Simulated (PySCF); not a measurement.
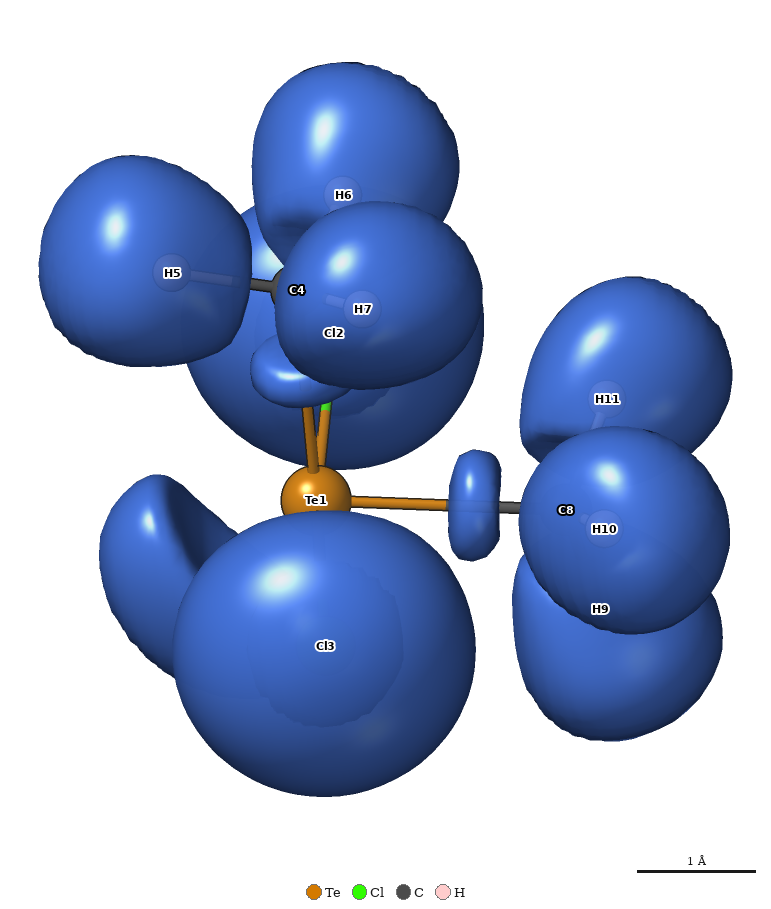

*C₂H₆Cl₂Te (TeCl2Me2). Isosurface of the electron localisation function at 0.75 (blue), seen at an oblique angle. Only the valence region is drawn (cores and ρ < 0.01 e/Å³ removed).*

Geometry: PBE0-D3(BJ)/def2-SVP; core potentials replace the inner electrons of Te.

Computed with B3LYP/def2-SVPD, SCF density, gas phase, scalar-relativistic core potentials on the heavy atoms (PySCF 2.14.0).

```xyz
11

Te   -0.6980   -0.9411    0.0222
Cl   -0.5734   -0.7847    2.5180
Cl   -0.6337   -0.8355   -2.4774
C     1.4266   -0.7757   -0.0186
H     1.8329   -1.7891   -0.1305
H     1.7303   -0.3346    0.9376
H     1.6836   -0.1624   -0.8897
C    -1.1121    1.1498    0.0162
H    -2.1985    1.2679    0.1191
H    -0.7657    1.5404   -0.9469
H    -0.5941    1.5796    0.8808
```

**Where are the electrons localised?**

At this value the surface marks out two regions between bonded C–Te atoms (shared pairs), six regions around hydrogen nuclei, one lobe on Te, pointing away from the bonds (lone pairs) and two regions wrapped around Cl (its lone pairs, merged into a ring or cap).

Values along some short contacts:
C–Te (2.13 Å): the ELF peaks at about 0.90 between the atoms, as expected for a shared electron pair. Te–Cl (2.50 Å): the ELF peaks at about 0.85 between the atoms, as expected for a shared but strongly polarised pair.

The TDDFT B3LYP/def2-SVPD run behind this (11 atoms in its input) needed 80 s (wall time) on one thread of AMD EPYC, with a peak memory of 0.8 GiB. The host was shared, so the time is rough.
